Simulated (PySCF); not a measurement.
**NMR shielding calculation, with input and output: C$_{3}$H$_{9}$NO$_{2}$Si**

- system: C$_{3}$H$_{9}$NO$_{2}$Si
- method: GIAO HCTH407/pcSseg-1 NMR shielding, non-relativistic, IEF-PCM cyclohexane (PySCF 2.14.0)

The geometry comes from this level: GFN2-xTB. Figures and captions count atoms from 1; the log counts them from 0 in places.

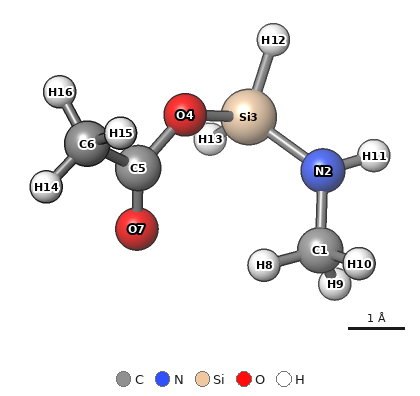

Fig. 1: The input geometry (ball-and-stick view, seen at a tilt; atoms are numbered from 1 in the order of the input).

Input:
```
{"job": {"xc": "HCTH407", "basis": "pcSseg-1", "solvent": "cyclohexane", "kind": "nmr", "pop": false}, "charge": 0, "multiplicity": 1}
C     -2.114098     0.505353    -0.817718
N     -1.941742    -0.355882     0.337690
Si    -0.594248    -1.374420     0.627270
O      0.772824    -0.446019     0.814783
C      1.466341     0.183213    -0.117368
C      2.677552     0.881234     0.444648
O      1.154891     0.194895    -1.279196
H     -1.138857     0.773529    -1.213805
H     -2.682944     0.015615    -1.613846
H     -2.640559     1.416514    -0.524285
H     -2.832013    -0.665081     0.698305
H     -0.729777    -1.879970     1.983276
H     -0.294668    -2.388479    -0.384745
H      3.269490     1.305561    -0.360524
H      2.350116     1.670304     1.118320
H      3.270094     0.172576     1.017903
```

The first line tells a small driver script what to run in PySCF; the rest is the geometry in Å.

Command:
```bash
OMP_NUM_THREADS=1 python <driver script> task.json out
```

Output:
```
coarse grid: 13696 points
cycle   1  E = -614.1212720153  dE =  8.673e-01  |g| = 1.156e+00  |ddm| = 3.572e+00
cycle   2  E = -613.3129396376  dE =  8.083e-01  |g| = 2.272e+00  |ddm| = 2.759e+00
cycle   3  E = -614.3295008637  dE = -1.017e+00  |g| = 4.777e-01  |ddm| = 2.179e+00
cycle   4  E = -614.3725887296  dE = -4.309e-02  |g| = 1.542e-01  |ddm| = 4.026e-01
cycle   5  E = -614.3762468125  dE = -3.658e-03  |g| = 5.505e-02  |ddm| = 1.275e-01
cycle   6  E = -614.3769012830  dE = -6.545e-04  |g| = 1.157e-02  |ddm| = 4.415e-02
cycle   7  E = -614.3769336868  dE = -3.240e-05  |g| = 2.567e-03  |ddm| = 1.174e-02
cycle   8  E = -614.3769347559  dE = -1.069e-06  |g| = 1.365e-03  |ddm| = 3.309e-03
final grid: 127312 points
cycle   9  E = -614.4380984633  dE = -9.149e-05  |g| = 9.899e-03  |ddm| = 3.716e-02
cycle  10  E = -614.4380560890  dE =  4.237e-05  |g| = 1.746e-02  |ddm| = 1.737e-02
cycle  11  E = -614.4381144350  dE = -5.835e-05  |g| = 3.501e-03  |ddm| = 1.239e-02
cycle  12  E = -614.4381164279  dE = -1.993e-06  |g| = 1.252e-03  |ddm| = 2.726e-03
cycle  13  E = -614.4381166968  dE = -2.689e-07  |g| = 3.472e-04  |ddm| = 9.891e-04
cycle  14  E = -614.4381167212  dE = -2.440e-08  |g| = 5.463e-05  |ddm| = 2.590e-04
cycle  15  E = -614.4381167217  dE = -5.018e-10  |g| = 1.652e-05  |ddm| = 4.805e-05
```

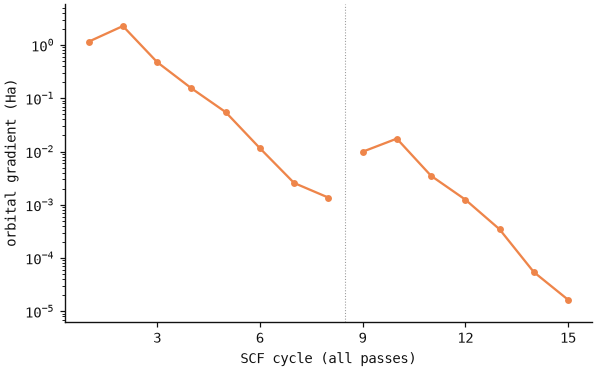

Fig. 2: Convergence of the self-consistent field: orbital gradient against the SCF cycle. The dotted line marks the change from a coarse to the final integration grid. The first 8 cycles use a coarse grid, the final grid takes over at cycle 9, and the field converges after 15 cycles in all.

```
converged SCF energy = -614.4381167217

GIAO shielding tensors (ppm)
atom      isotropic    diamagn.    paramagn.     s11        s22        s33       span
  0 C      150.267     245.950     -95.683    127.122    138.822    184.856     57.734
  1 N      228.454     321.138     -92.683    192.469    229.452    263.441     70.973
  2 Si     388.547     883.182    -494.635    361.255    383.755    420.631     59.376
  3 O      109.367     403.145    -293.777    -27.865    148.139    207.828    235.693
  4 C       12.618     251.049    -238.431    -82.560     48.042     72.371    154.931
  5 C      159.817     248.323     -88.506    136.629    151.515    191.307     54.678
  6 O      -98.708     406.069    -504.777   -342.628   -198.672    245.176    587.804
  7 H       28.280      32.880      -4.600     22.950     29.445     32.444      9.493
  8 H       28.689      28.911      -0.222     23.940     26.494     35.632     11.692
  9 H       28.768      29.510      -0.742     24.193     26.679     35.433     11.240
 10 H       31.129      30.882       0.247     22.608     29.370     41.410     18.802
 11 H       27.291      30.746      -3.455     23.647     25.358     32.867      9.219
 12 H       26.084      30.985      -4.901     22.709     24.667     30.877      8.168
 13 H       29.806      27.571       2.235     25.945     28.416     35.058      9.113
 14 H       29.212      29.129       0.083     25.911     28.330     33.394      7.483
 15 H       29.304      27.620       1.683     25.750     28.557     33.604      7.855
```

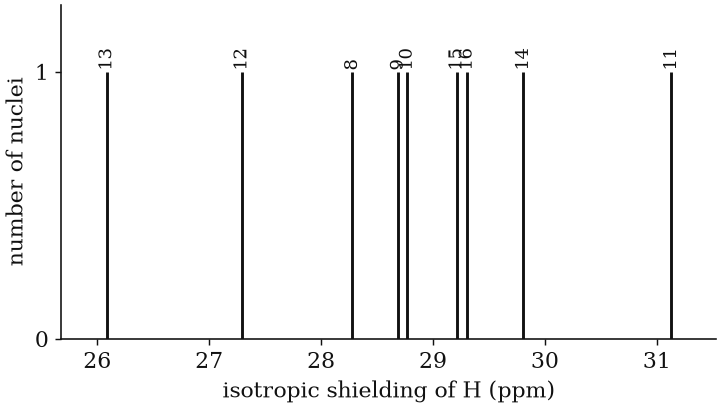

Fig. 3: Isotropic shieldings of the hydrogen nuclei in this fixed geometry, labelled by atom number; shielding grows to the right, so chemical shift grows to the left. The least shielded is H13 (26.1 ppm), the most shielded H11 (31.1 ppm).

Results in brief:

| quantity | value |
| --- | --- |
| outcome | converged |
| total energy | −614.438117 hartree |
| HOMO | −5.65 eV |
| LUMO | −1.07 eV |
| dipole moment | 1.68 D |
| isotropic shielding, C | 12.6 to 159.8 ppm |
| isotropic shielding, N | 228.5 ppm |
| isotropic shielding, Si | 388.5 ppm |
| isotropic shielding, O | −98.7 to 109.4 ppm |
| isotropic shielding, H | 26.1 to 31.1 ppm |
| hardware | 1 CPU thread, shared host |
| wall time | 24 s |
| peak memory | 0.84 GiB |

Hardware: one thread of Arm Neoverse N1. The machine was shared with other jobs.
